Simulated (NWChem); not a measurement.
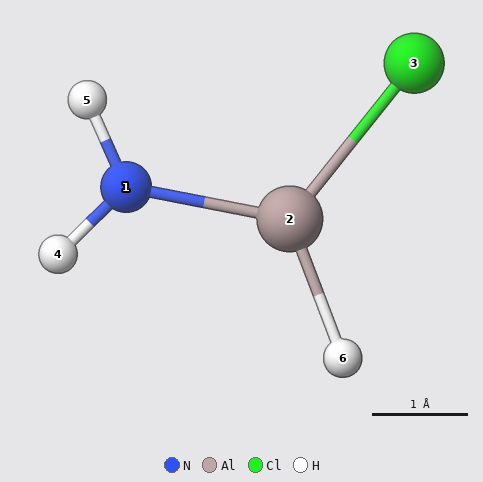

*The input geometry (ball-and-stick view, seen on its broad side; atoms are numbered from 1 in the order of the input). Sticks mark near contacts.*

## Single-point calculation of AlNH₃Cl

AlNH₃Cl, SMILES [NH2][AlH][Cl], computed with r2SCAN/STO-3G, RKS, dispersion D3(BJ) (NWChem 7.3.0).

The input:
```
start geom
title "AlClH3N r2SCAN"
memory stack 880 mb heap 220 mb global 1100 mb
geometry units atomic noautosym nocenter noautoz
 N     -1.20587203     0.49431456    -1.34374645
 Al     0.88926732    -0.11927951     1.15522737
 Cl     2.65786200    -3.66761826     1.23459587
 H     -2.15678222     2.12722690    -1.57051359
 H     -1.62444637    -0.72644852    -2.74233276
 H      1.43993351     1.89176703     3.26680735
end
basis spherical bse
 * library STO-3G
end
dft
 xc r2scan
 disp vdw 4
 grid fine
 convergence energy 1e-08
 maxiter 100
 mulliken
 print low
end
task dft energy
```

Run as:
```bash
nwchem geom.nw > geom.out
```

The program's output:
```
Northwest Computational Chemistry Package (NWChem) 7.3.0
             --------------------------------------------------------

           Job information
           ---------------

    nwchem branch   = 7.3.0
    use scalapack   = T
    input           = geom.nw
    prefix          = geom.
    data base       = ./geom.db
    status          = startup
    nproc           =        1

           Memory information
           ------------------

    heap     =     28835838 doubles =      220.0 Mbytes
    stack    =    115343355 doubles =      880.0 Mbytes
    global   =    144179200 doubles =     1100.0 Mbytes (distinct from heap & stack)
    total    =    288358393 doubles =     2200.0 Mbytes
    verify   = yes
    hardfail = no

           Directory information
           ---------------------

  0 permanent = .
  0 scratch   = .

                                NWChem Input Module
                                -------------------

                                  AlClH3N r2SCAN
                                  --------------

                             Geometry "geometry" -> ""
                             -------------------------

 Output coordinates in a.u. (scale by  1.000000000 to convert to a.u.)

  No.       Tag          Charge          X              Y              Z
 ---- ---------------- ---------- -------------- -------------- --------------
    1 N                    7.0000    -1.20587203     0.49431456    -1.34374645
    2 Al                  13.0000     0.88926732    -0.11927951     1.15522737
    3 Cl                  17.0000     2.65786200    -3.66761826     1.23459587
    4 H                    1.0000    -2.15678222     2.12722690    -1.57051359
    5 H                    1.0000    -1.62444637    -0.72644852    -2.74233276
    6 H                    1.0000     1.43993351     1.89176703     3.26680735

      Atomic Mass
      -----------

      N                 14.003070
      Al                26.981540
      Cl                34.968850
      H                  1.007825

 Effective nuclear repulsion energy (a.u.)     128.9619128627

            Nuclear Dipole moment (a.u.)
            ----------------------------
        X                 Y               Z
 ---------------- ---------------- ----------------
    45.9617298700   -57.1473967200    25.5538214500

            XYZ format geometry
            -------------------
     6
 geometry
 N                    -0.63812004     0.26158002    -0.71108005
 Al                    0.47058003    -0.06312000     0.61132004
 Cl                    1.40648010    -1.94082014     0.65332005
 H                    -1.14132008     1.12568008    -0.83108006
 H                    -0.85962006    -0.38442003    -1.45118011
 H                     0.76198005     1.00108007     1.72872013

 ==============================================================================
                                internuclear distances
 ------------------------------------------------------------------------------
       center one      |      center two      | atomic units |       a.u.
 ------------------------------------------------------------------------------
    2 Al               |   1 N                |     3.31828  |     3.31828
    3 Cl               |   2 Al               |     3.96547  |     3.96547
    4 H                |   1 N                |     1.90317  |     1.90317
    5 H                |   1 N                |     1.90303  |     1.90303
    6 H                |   2 Al               |     2.96754  |     2.96754
 ------------------------------------------------------------------------------
                         number of included internuclear distances:          5
 ==============================================================================

 ==============================================================================
                                 internuclear angles
 ------------------------------------------------------------------------------
        center 1       |       center 2       |       center 3       |  degrees
 ------------------------------------------------------------------------------
    2 Al               |   1 N                |   4 H                |   124.32
    2 Al               |   1 N                |   5 H                |   125.01
    4 H                |   1 N                |   5 H                |   110.67
    1 N                |   2 Al               |   3 Cl               |   117.53
    1 N                |   2 Al               |   6 H                |   121.85
    3 Cl               |   2 Al               |   6 H                |   120.62
 ------------------------------------------------------------------------------
                            number of included internuclear angles:          6
 ==============================================================================

 Summary of "ao basis" -> "" (spherical)
 ------------------------------------------------------------------------------
       Tag                 Description            Shells   Functions and Types
 ---------------- ------------------------------  ------  ---------------------
 *                           STO-3G                   on all atoms

                                 NWChem DFT Module
                                 -----------------

                                  AlClH3N r2SCAN

                      Basis "ao basis" -> "ao basis" (spherical)
                      -----
  [basis functions not shown]

 Summary of "ao basis" -> "ao basis" (spherical)
 ------------------------------------------------------------------------------
       Tag                 Description            Shells   Functions and Types
 ---------------- ------------------------------  ------  ---------------------
 N                           STO-3G                  3        5   2s1p
 Al                          STO-3G                  5        9   3s2p
 Cl                          STO-3G                  5        9   3s2p
 H                           STO-3G                  1        1   1s

  Caching 1-el integrals
   Time after variat. SCF:      0.1

     ---------------------------------------------
      Total Density - Mulliken Population Analysis
     ---------------------------------------------

    Atom       Charge   Shell Charges
 -----------   ------   -------------------------------------------------------
    1 N    7     8.01   2.00  1.62  4.40
    2 Al  13    11.53   2.00  1.98  5.77  0.93  0.85
    3 Cl  17    17.70   2.00  2.00  5.99  1.98  5.73
    4 H    1     0.74   0.74
    5 H    1     0.74   0.74
    6 H    1     1.26   1.26
   Time prior to 1st pass:      0.1

           Memory utilization after 1st SCF pass:
           Heap Space remaining (MW):        0.00                  88
          Stack Space remaining (MW):      115.34           115343044

   convergence    iter        energy       DeltaE   RMS-Dens  Diis-err    time
 ---------------- ----- ----------------- --------- --------- ---------  ------
 d= 0,ls=0.0,diis     1   -750.4967882288 -8.79D+02  6.62D-02  3.23D-01     0.5
 d= 0,ls=0.0,diis     2   -750.4058605355  9.09D-02  4.14D-02  9.74D-01     0.7
 d= 0,ls=0.0,diis     3   -750.5653206214 -1.59D-01  9.06D-03  1.31D-02     1.0
 d= 0,ls=0.0,diis     4   -750.5681117315 -2.79D-03  2.21D-03  1.72D-03     1.3
 d= 0,ls=0.0,diis     5   -750.5684807804 -3.69D-04  2.56D-04  1.51D-05     1.6
  Resetting Diis
 d= 0,ls=0.0,diis     6   -750.5684843863 -3.61D-06  4.52D-05  4.17D-07     1.9
 d= 0,ls=0.0,diis     7   -750.5684845030 -1.17D-07  4.85D-06  2.55D-09     2.2
 d= 0,ls=0.0,diis     8   -750.5684845030  8.30D-12  2.62D-06  2.98D-09     2.5

         Total DFT energy =     -750.568484502986
      One electron energy =    -1298.468758361768
           Coulomb energy =      473.972797529667
    Exchange-Corr. energy =      -55.033446724762
 Nuclear repulsion energy =      128.961912862650

    Dispersion correction =       -0.000989808773

 Numeric. integr. density =       39.999999553816

     Total iterative time =      2.4s

     ---------------------------------------------
      Total Density - Mulliken Population Analysis
     ---------------------------------------------

    Atom       Charge   Shell Charges
 -----------   ------   -------------------------------------------------------
    1 N    7     7.62   1.99  1.54  4.09
    2 Al  13    12.05   2.00  1.98  5.78  0.95  1.34
    3 Cl  17    17.46   2.00  2.00  5.99  1.99  5.48
    4 H    1     0.83   0.83
    5 H    1     0.83   0.83
    6 H    1     1.21   1.21

     -------------------------------------------
      Total Density - Lowdin Population Analysis
     -------------------------------------------

    Atom       Charge   Shell Charges
 -----------   ------   -------------------------------------------------------
    1 N    7     7.42   1.99  1.32  4.11
    2 Al  13    12.23   2.00  1.96  5.70  0.97  1.61
    3 Cl  17    17.38   2.00  2.00  5.98  1.93  5.46
    4 H    1     0.88   0.88
    5 H    1     0.88   0.88
    6 H    1     1.20   1.20

 Task  times  cpu:        2.5s     wall:        2.5s
 Total times  cpu:        2.5s     wall:        2.5s
```

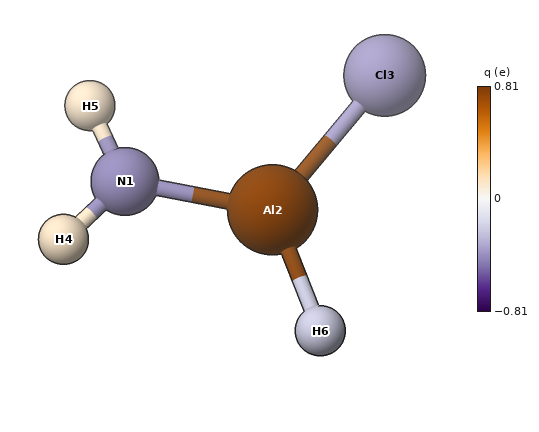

*Löwdin charges, as the colour of each atom (ball-and-stick view, seen at a tilt; atoms are numbered from 1 in the order of the input).*

By element: N −0.42, Al +0.77, Cl −0.38 and H −0.20 to +0.12 e.

Key numbers:

| quantity | value |
| --- | --- |
| outcome | converged |
| total energy | −750.568485 hartree |
| dispersion energy | −0.000990 hartree |
| hardware | 1 thread of Intel Xeon @ 2.90GHz (Ice Lake), 64 GiB of memory available, shared host |
| wall time | 3.3 s |
| peak memory | 0.12 GiB |
